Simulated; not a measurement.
# CH₃ on Mg(0001): the two faces of one slab

A Mg(0001) slab of 4 atomic planes with 0.25 of a monolayer of CH₃ on its upper face alone (a = 3.190 Å in the plane for the 1 × 1 cell; the run's own cell, to which the k-points belong, is 2 × 2). Each panel weighs the states by their share in the outer region on that side and the vacuum beyond, unfolded onto the zone of the 1 × 1 surface cell. Taken from a PBE calculation by the program (a plane-wave cutoff of 420 eV and 6 × 6 × 1 k-points). Zero is the Fermi level.

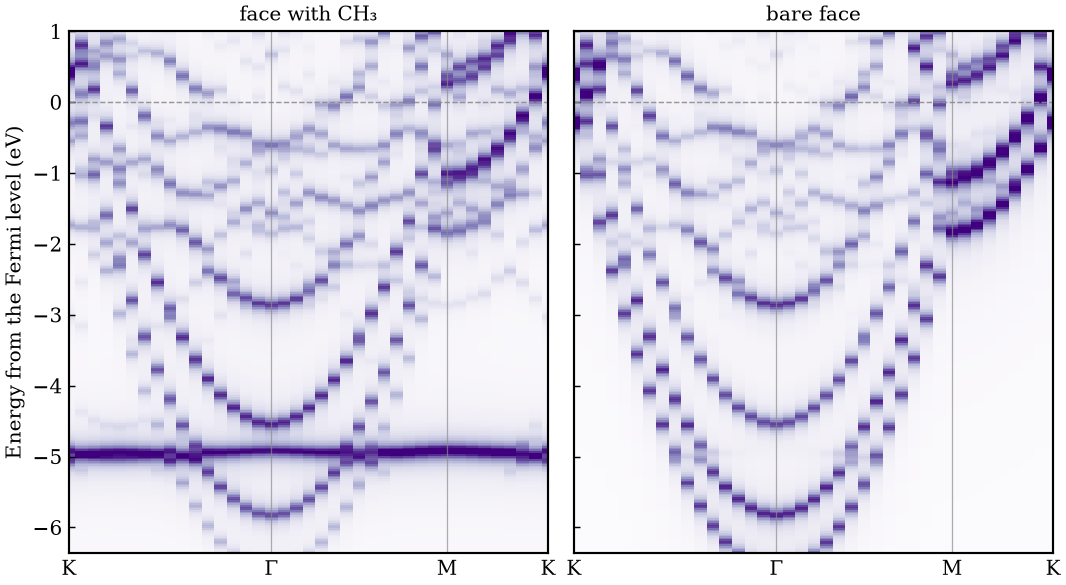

Some levels keep to one side. These, for example, have over 60 % of the weight in the outer layers of one face and under 10 % in those of the other:

```
      held by  point  energy (eV)  share there (%)  share at the other face (%)
face with CH₃      K        −4.93              100                            0
    bare face      K         0.37               77                            4
```

The region with CH₃ holds one atomic plane of Mg and that of the other face two, so Mg's own bands carry less weight in the former. For comparison, half of the levels shown have more than 30 % of their weight in the outer layers with CH₃ and more than 40 % in those of the other face. In so thin a slab bulk bands appear as separate lines too, which reach both faces. For this picture levels are drawn 120 meV wide (full width at half height); dark means much weight. Each panel has its own colour scale. Spin–orbit coupling is left out.

Cost of the run (SCF, states at listed k-points and DOS, PBE, Mg16H3C, 20 atoms, k-mesh 6×6×1, cutoff 420 eV): 97 s of wall time on 8 threads of Arm Neoverse V2, shared host.
